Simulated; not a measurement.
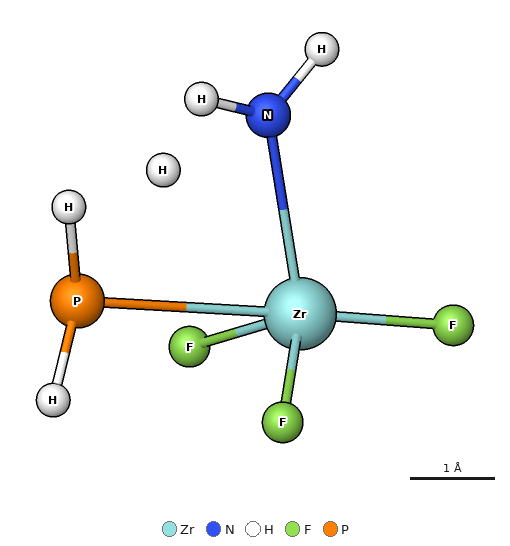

Figure 1. The starting structure (ball-and-stick view, seen at a tilt). Sticks mark near contacts. Bond lengths as drawn: F–Zr 1.98 Å, H–N 1.06 Å, H–P 1.42 Å, N–Zr 2.56 Å and P–Zr 2.87 Å.

ZrPNH5F3: geometry relaxation (part 1 of 2)

System: ZrPNH5F3.
Method: RHF/def2-SVP.

The input holds or restrains some coordinates. It belongs to a series of runs on one base structure; here: pulled along the bonds that form and break, towards end B.

**What the program printed**
```
The last accepted step is kept in [file] (removed where the run ends without a failure and the disk answers)
Engine: dft, x86_64-unknown-linux-gnu
Functional definition: HF
  exchange = exact_x
  correlation = 0
1381 factors; integrals over basis functions are off by at most 3.6e-4 eV
mean field evaluation 1: about -20198.2081 eV, gradient 6.2e1 eV
mean field evaluation 2: about -20198.3306 eV, gradient 6.2e1 eV
mean field evaluation 4: about -20206.3229 eV, gradient 3.5e0 eV
mean field evaluation 8: about -20206.4296 eV, gradient 2.0e-1 eV
mean field -20206.43004159 eV, -742.5726076182 hartree, gradient 5.9e-6 eV, S^2 0.000000; 0 other end points of the search recorded, 0 dependent functions left out
the calculation of the forces begins
reference -20206.43004159 eV, -742.5726076182 hartree; 33, 33 occupied and 97, 97 virtual orbitals, 1381 factors
relax step   1: F+E_penalty+E_count = -20206.43004159 eV  Δ(F+E_penalty+E_count) = +0.000e0 eV  max|allowed force component| = 3.149e0 eV/Å  E_restraint = 22.73652927 eV  max|allowed force component, restraints' pulls added| = 2.775e1 eV/Å  Δτ_max = 0.0000 Å  (46 SCF iters, accepted)
  distance Zr 0 - P 7 = 2.8700 Å
  distance H 10 - N 1 = 1.4410 Å
  distance Zr 0 - N 1 = 2.5600 Å
  distance H 10 - P 7 = 1.8729 Å
these checks for a lower state are left out or cut short: starts, cluster_reference, orbital_swaps, neighbouring_geometries, increment
1381 factors; integrals over basis functions are off by at most 4.5e-4 eV
mean field evaluation 16: about -20204.9884 eV, gradient 1.9e1 eV
mean field -20206.36080610 eV, -742.5700632609 hartree, gradient 1.2e-5 eV, S^2 0.000000; 0 other end points of the search recorded, 0 dependent functions left out
[... from here on the field's lines of each further geometry are left out, up to the last ...]
relax step   2: F+E_penalty+E_count = -20206.36080610 eV  Δ(F+E_penalty+E_count) = +6.924e-2 eV  max|allowed force component| = 5.247e0 eV/Å  E_restraint = 9.85202236 eV  max|allowed force component, restraints' pulls added| = 1.826e1 eV/Å  Δτ_max = 0.1917 Å  (48 SCF iters, accepted)
relax step   3: F+E_penalty+E_count = -20207.13240675 eV  Δ(F+E_penalty+E_count) = -7.716e-1 eV  max|allowed force component| = 5.776e0 eV/Å  E_restraint = 3.14971734 eV  max|allowed force component, restraints' pulls added| = 7.694e0 eV/Å  Δτ_max = 0.1947 Å  (43 SCF iters, accepted)
relax step   4: F+E_penalty+E_count = -20208.86474625 eV  Δ(F+E_penalty+E_count) = -1.732e0 eV  max|allowed force component| = 5.259e0 eV/Å  E_restraint = 0.56631587 eV  max|allowed force component, restraints' pulls added| = 3.939e0 eV/Å  Δτ_max = 0.1951 Å  (43 SCF iters, accepted)
relax step   5: F+E_penalty+E_count = -20210.47179612 eV  Δ(F+E_penalty+E_count) = -1.607e0 eV  max|allowed force component| = 5.037e0 eV/Å  E_restraint = 0.04330662 eV  max|allowed force component, restraints' pulls added| = 4.596e0 eV/Å  Δτ_max = 0.1975 Å  (42 SCF iters, accepted)
relax step   6: F+E_penalty+E_count = -20211.58036733 eV  Δ(F+E_penalty+E_count) = -1.109e0 eV  max|allowed force component| = 2.670e0 eV/Å  E_restraint = 0.04084010 eV  max|allowed force component, restraints' pulls added| = 2.459e0 eV/Å  Δτ_max = 0.1949 Å  (41 SCF iters, accepted)
relax step   7: F+E_penalty+E_count = -20212.11976638 eV  Δ(F+E_penalty+E_count) = -5.394e-1 eV  max|allowed force component| = 1.717e0 eV/Å  E_restraint = 0.04012260 eV  max|allowed force component, restraints' pulls added| = 1.278e0 eV/Å  Δτ_max = 0.1925 Å  (39 SCF iters, accepted)
relax step   8: F+E_penalty+E_count = -20212.40332742 eV  Δ(F+E_penalty+E_count) = -2.836e-1 eV  max|allowed force component| = 1.200e0 eV/Å  E_restraint = 0.03174565 eV  max|allowed force component, restraints' pulls added| = 6.412e-1 eV/Å  Δτ_max = 0.2000 Å  (40 SCF iters, accepted)
relax step   9: F+E_penalty+E_count = -20212.60542000 eV  Δ(F+E_penalty+E_count) = -2.021e-1 eV  max|allowed force component| = 1.067e0 eV/Å  E_restraint = 0.02651054 eV  max|allowed force component, restraints' pulls added| = 3.793e-1 eV/Å  Δτ_max = 0.2000 Å  (41 SCF iters, accepted)
relax step  10: F+E_penalty+E_count = -20212.71409946 eV  Δ(F+E_penalty+E_count) = -1.087e-1 eV  max|allowed force component| = 1.191e0 eV/Å  E_restraint = 0.02466230 eV  max|allowed force component, restraints' pulls added| = 5.783e-1 eV/Å  Δτ_max = 0.1954 Å  (38 SCF iters, accepted)
relax step  11: F+E_penalty+E_count = -20212.78958364 eV  Δ(F+E_penalty+E_count) = -7.548e-2 eV  max|allowed force component| = 1.350e0 eV/Å  E_restraint = 0.02143496 eV  max|allowed force component, restraints' pulls added| = 7.719e-1 eV/Å  Δτ_max = 0.1982 Å  (39 SCF iters, accepted)
relax step  12: F+E_penalty+E_count = -20212.86162574 eV  Δ(F+E_penalty+E_count) = -7.204e-2 eV  max|allowed force component| = 1.027e0 eV/Å  E_restraint = 0.02794509 eV  max|allowed force component, restraints' pulls added| = 4.078e-1 eV/Å  Δτ_max = 0.1996 Å  (39 SCF iters, accepted)
relax step  13: F+E_penalty+E_count = -20212.88460836 eV  Δ(F+E_penalty+E_count) = -2.298e-2 eV  max|allowed force component| = 1.037e0 eV/Å  E_restraint = 0.02857918 eV  max|allowed force component, restraints' pulls added| = 7.866e-2 eV/Å  Δτ_max = 0.1547 Å  (39 SCF iters, accepted)
relax step  14: F+E_penalty+E_count = -20212.85395258 eV  Δ(F+E_penalty+E_count) = +3.066e-2 eV  max|allowed force component| = 1.830e0 eV/Å  E_restraint = 0.01833893 eV  max|allowed force component, restraints' pulls added| = 1.168e0 eV/Å  Δτ_max = 0.1951 Å  (38 SCF iters, rejected (line search))
relax step  15: F+E_penalty+E_count = -20212.89028786 eV  Δ(F+E_penalty+E_count) = -5.679e-3 eV  max|allowed force component| = 1.139e0 eV/Å  E_restraint = 0.02593900 eV  max|allowed force component, restraints' pulls added| = 2.051e-1 eV/Å  Δτ_max = 0.0927 Å  (39 SCF iters, accepted)
relax step  16: F+E_penalty+E_count = -20212.89794882 eV  Δ(F+E_penalty+E_count) = -7.661e-3 eV  max|allowed force component| = 1.230e0 eV/Å  E_restraint = 0.02498383 eV  max|allowed force component, restraints' pulls added| = 3.049e-1 eV/Å  Δτ_max = 0.0968 Å  (37 SCF iters, accepted)
relax step  17: F+E_penalty+E_count = -20212.91038127 eV  Δ(F+E_penalty+E_count) = -1.243e-2 eV  max|allowed force component| = 1.370e0 eV/Å  E_restraint = 0.02248023 eV  max|allowed force component, restraints' pulls added| = 4.583e-1 eV/Å  Δτ_max = 0.1454 Å  (38 SCF iters, accepted)
relax step  18: F+E_penalty+E_count = -20212.93809475 eV  Δ(F+E_penalty+E_count) = -2.771e-2 eV  max|allowed force component| = 1.400e0 eV/Å  E_restraint = 0.02288988 eV  max|allowed force component, restraints' pulls added| = 5.491e-1 eV/Å  Δτ_max = 0.1989 Å  (38 SCF iters, accepted)
relax step  19: F+E_penalty+E_count = -20213.00119603 eV  Δ(F+E_penalty+E_count) = -6.310e-2 eV  max|allowed force component| = 1.240e0 eV/Å  E_restraint = 0.02747559 eV  max|allowed force component, restraints' pulls added| = 2.656e-1 eV/Å  Δτ_max = 0.1997 Å  (38 SCF iters, accepted)
relax step  20: F+E_penalty+E_count = -20213.05069909 eV  Δ(F+E_penalty+E_count) = -4.950e-2 eV  max|allowed force component| = 1.169e0 eV/Å  E_restraint = 0.02990861 eV  max|allowed force component, restraints' pulls added| = 1.660e-1 eV/Å  Δτ_max = 0.2000 Å  (38 SCF iters, accepted)
relax step  21: F+E_penalty+E_count = -20213.08186455 eV  Δ(F+E_penalty+E_count) = -3.117e-2 eV  max|allowed force component| = 1.130e0 eV/Å  E_restraint = 0.03200898 eV  max|allowed force component, restraints' pulls added| = 2.913e-1 eV/Å  Δτ_max = 0.1967 Å  (38 SCF iters, accepted)
relax step  22: F+E_penalty+E_count = -20213.08287219 eV  Δ(F+E_penalty+E_count) = -1.008e-3 eV  max|allowed force component| = 1.173e0 eV/Å  E_restraint = 0.02901297 eV  max|allowed force component, restraints' pulls added| = 5.229e-1 eV/Å  Δτ_max = 0.1938 Å  (39 SCF iters, accepted)
the calculation of the forces begins
reference -20213.11985854 eV, -742.8184538567 hartree; 33, 33 occupied and 97, 97 virtual orbitals, 1381 factors
relax step  23: F+E_penalty+E_count = -20213.11985854 eV  Δ(F+E_penalty+E_count) = -3.699e-2 eV  max|allowed force component| = 1.106e0 eV/Å  E_restraint = 0.03135267 eV  max|allowed force component, restraints' pulls added| = 6.173e-2 eV/Å  Δτ_max = 0.1852 Å  (38 SCF iters, accepted)
  distance Zr 0 - P 7 = 2.5933 Å
  distance H 10 - N 1 = 1.0281 Å
  distance Zr 0 - N 1 = 3.3897 Å
  distance H 10 - P 7 = 2.6308 Å
1381 factors; integrals over basis functions are off by at most 9.7e-4 eV
mean field evaluation 224: about -20206.0992 eV, gradient 5.8e1 eV
```

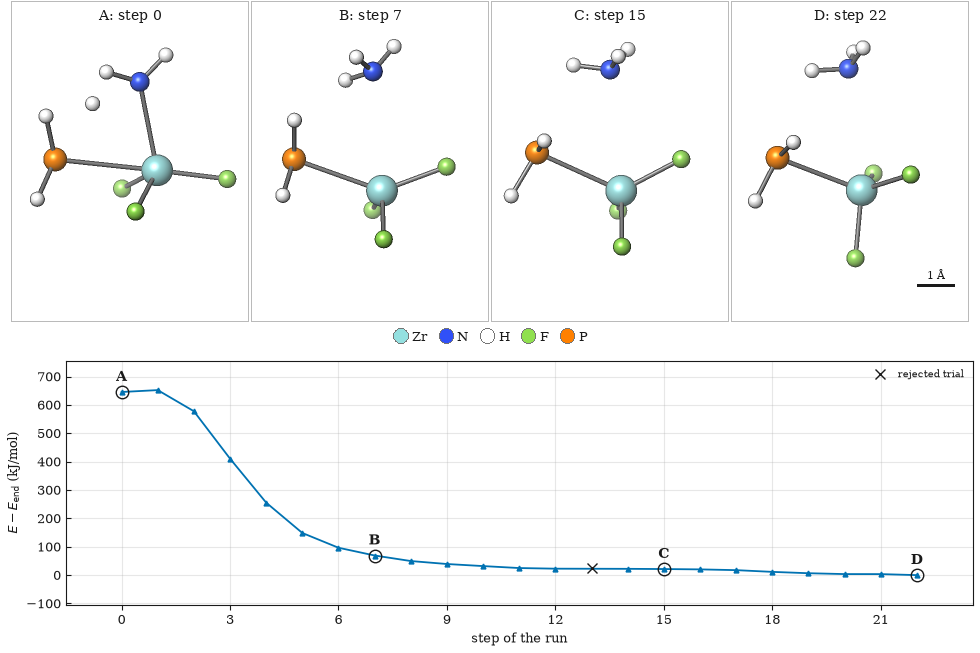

Figure 2. Frames of the restrained relaxation (ball-and-stick view, seen at a tilt) above the curves, on which the letters mark them (the first geometry is step 0 here and step 1 in the log).

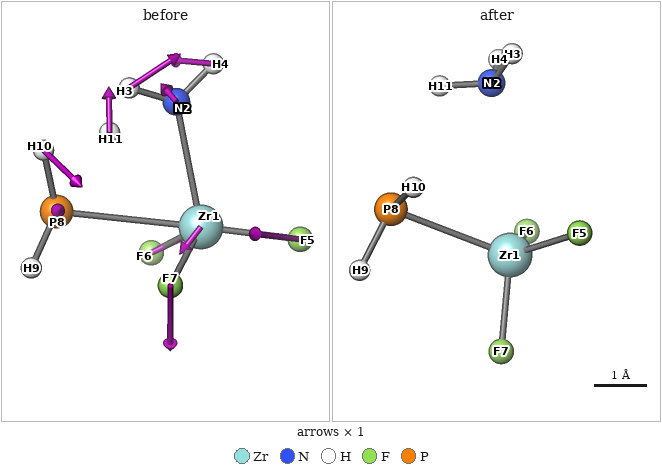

Figure 3. Before (left) and after (right) the restrained relaxation, at one scale (ball-and-stick view, seen at a tilt). The pink arrows give the displacements, at true length. The largest move after the best rigid fit is that of F5, 1.92 Å. Largest moves by element: F 1.92 Å, H 1.42 Å, Zr 0.70 Å, N 0.60 Å, P 0.40 Å. Distances before and after: Zr1–N2 2.560 → 3.390 Å, N2–H11 1.441 → 1.028 Å, Zr1–P8 2.870 → 2.593 Å, Zr1–F6 1.979 → 1.904 Å. New bonds form: N2–H11 (1.44 → 1.03 Å). Bonds break: Zr1–N2 (2.56 → 3.39 Å). Among the angles that change: F5–Zr1–P8 178.9° → 112.9°, F6–Zr1–P8 69.8° → 109.1°, F7–Zr1–P8 70.1° → 104.9°. After 22 geometry steps the energy has fallen by 645.5 kJ/mol. Largest force component: 3.1 eV/Å at the start, 1.1 eV/Å at the end. The line search rejected the trial step at point 13 (counted from 0) and went back. (Atoms are counted from 1 in the order of the input.)

```
mean field -20213.11985854 eV, -742.8184538567 hartree, gradient 1.1e-5 eV, S^2 0.000000; 1 other end points of the search recorded, 0 dependent functions left out
the calculation of the forces begins
reference -20213.11985854 eV, -742.8184538567 hartree; 33, 33 occupied and 97, 97 virtual orbitals, 1381 factors
Total energy: -20213.11985854 eV, -742.8184538567 hartree
Atom 0 at    -0.571750    -0.268619    -0.428258 Å, force     0.624827     0.086419     0.129868 eV/Å
Atom 1 at    -0.130026     0.511459     2.840716 Å, force    -0.979647    -0.128813    -0.399151 eV/Å
Atom 2 at     0.297590    -0.109632     3.505695 Å, force     0.003825    -0.031034    -0.013396 eV/Å
Atom 3 at     0.239691     1.433010     2.999936 Å, force    -0.030397     0.022195    -0.006641 eV/Å
Atom 4 at     0.668703    -1.628411     0.064233 Å, force     0.003040     0.000614     0.019382 eV/Å
Atom 5 at     0.107785     1.504146    -0.568313 Å, force     0.046124     0.038729    -0.006663 eV/Å
Atom 6 at    -1.194809    -0.729421    -2.161057 Å, force     0.001421     0.025882     0.010066 eV/Å
Atom 7 at    -2.694170    -0.249204     1.061764 Å, force    -0.775342    -0.153229     0.218560 eV/Å
Atom 8 at    -3.630668    -0.834227     0.177953 Å, force     0.017329     0.001073    -0.004001 eV/Å
Atom 9 at    -2.344896    -1.447497     1.737118 Å, force    -0.016750     0.031777    -0.005680 eV/Å
Atom 10 at    -1.139750     0.539696     3.032114 Å, force     1.105570     0.106386     0.057654 eV/Å
Dipole moment:     0.055175     0.052840     0.643947 e Å
```

**Trajectory as extended XYZ (Å, eV, eV/Å), 20 of the 23 frames kept, from step=1 to step=23**
```
11
Properties=species:S:1:pos:R:3:forces:R:3 step=1 energy=-20206.43004
Zr    0.0000    0.0000    0.0000   -2.7546  -0.0229   1.3060
N     0.0000    0.0000    2.5600   -0.4631  -0.5942  -3.1223
H    -0.8770   -0.2713    3.0900    3.1492  -0.7375   2.1033
H     0.8770    0.2713    3.0900   -2.7674  -0.0072  -0.0269
F     1.8671    0.0000   -0.6593   -1.4924  -0.0045   0.7128
F    -0.9326    1.6157   -0.6593    2.1158  -1.4947   0.0444
F    -0.9326   -1.6157   -0.6593    2.0185   1.3188  -0.1036
P    -2.7236    0.0087    0.9050   -0.6562   2.5474   0.5231
H    -3.4925   -0.8751    0.1024    0.8915  -1.1029   0.8497
H    -2.7746   -0.4168    2.2588   -0.8663  -0.4072   0.5099
H    -1.4035    0.0045    2.2336    0.8251   0.5049  -2.7963
11
Properties=species:S:1:pos:R:3:forces:R:3 step=2 energy=-20206.36081
Zr   -0.0959   -0.0004   -0.1505   -0.8717  -0.3210   2.3209
N    -0.0317   -0.0048    2.6811   -1.7656  -1.0823  -5.2472
H    -0.8630   -0.2917    3.1506    1.5535  -2.2850   5.1503
H     0.8567    0.2774    3.1108   -2.0807   0.7056   0.5966
F     1.8426   -0.0001   -0.6510   -1.6054   0.0099   0.6227
F    -0.9193    1.6174   -0.6704    1.1897   0.2682  -0.9273
F    -0.9203   -1.6192   -0.6720    1.1747  -0.3504  -1.1160
P    -2.7521    0.0397    0.8025   -0.1274   1.8506   2.0076
H    -3.4898   -0.8985    0.1018    0.1470  -1.2375   0.2832
H    -2.7840   -0.4109    2.2336   -0.3036  -0.0502  -1.0868
H    -1.2354    0.0125    2.3255    2.6895   2.4920  -2.6040
11
Properties=species:S:1:pos:R:3:forces:R:3 step=3 energy=-20207.13241
Zr   -0.1936   -0.0048   -0.2725    1.3094  -0.4189   2.3622
N    -0.0658   -0.0285    2.7796   -1.4528  -1.5520  -3.9858
H    -0.8533   -0.3464    3.2623    1.0936  -2.9773   5.7757
H     0.8284    0.2981    3.1237   -1.6547   0.9568   0.4107
F     1.8082    0.0000   -0.6393   -2.0038   0.0181   0.6660
F    -0.9074    1.6418   -0.6995    0.4614   1.6203  -1.3956
F    -0.9088   -1.6463   -0.7059    0.3633  -1.7044  -1.6211
P    -2.7577    0.0646    0.7118   -0.2920   1.2785   3.1125
H    -3.4941   -0.9195    0.1023   -0.0993  -1.2291  -0.0710
H    -2.7815   -0.4089    2.1967   -0.1790   0.2792  -2.0769
H    -1.0666    0.0711    2.4028    2.4540   3.7287  -3.1767
11
Properties=species:S:1:pos:R:3:forces:R:3 step=4 energy=-20208.86475
Zr   -0.2918   -0.0137   -0.3646    1.9224  -0.3150   1.4747
N    -0.0532   -0.0582    2.8951   -5.2592  -3.2438  -2.5812
H    -0.8289   -0.4449    3.4288    2.6112  -1.3104   2.8025
H     0.7955    0.3201    3.1499    0.8347   1.7414   1.1437
F     1.7232   -0.0003   -0.6100   -2.0008   0.0033   0.6418
F    -0.8858    1.7042   -0.7650    0.4047   1.1617  -1.1923
F    -0.8965   -1.7145   -0.7846    0.1838  -1.3044  -1.4237
P    -2.7568    0.0861    0.6640   -0.8784   0.5781   3.0358
H    -3.4864   -0.9521    0.1041    0.1129  -0.7857  -0.1073
H    -2.7884   -0.3999    2.1187   -0.0360   0.4389  -1.9512
H    -0.9232    0.1945    2.4254    2.1046   3.0358  -1.8428
```

Timing: the run behind this (11 atoms in its input) needed 2 min on 2 threads of AMD EPYC 7R43 (Zen 3), with a peak memory of 0.32 GiB. Command: `dft run input.yaml --threads 2 --pin off --max-ram 3072MiB --backend cpu --events-out ev --progress --plain --runs-dir out`. The host was shared with other jobs. The program was a development build.
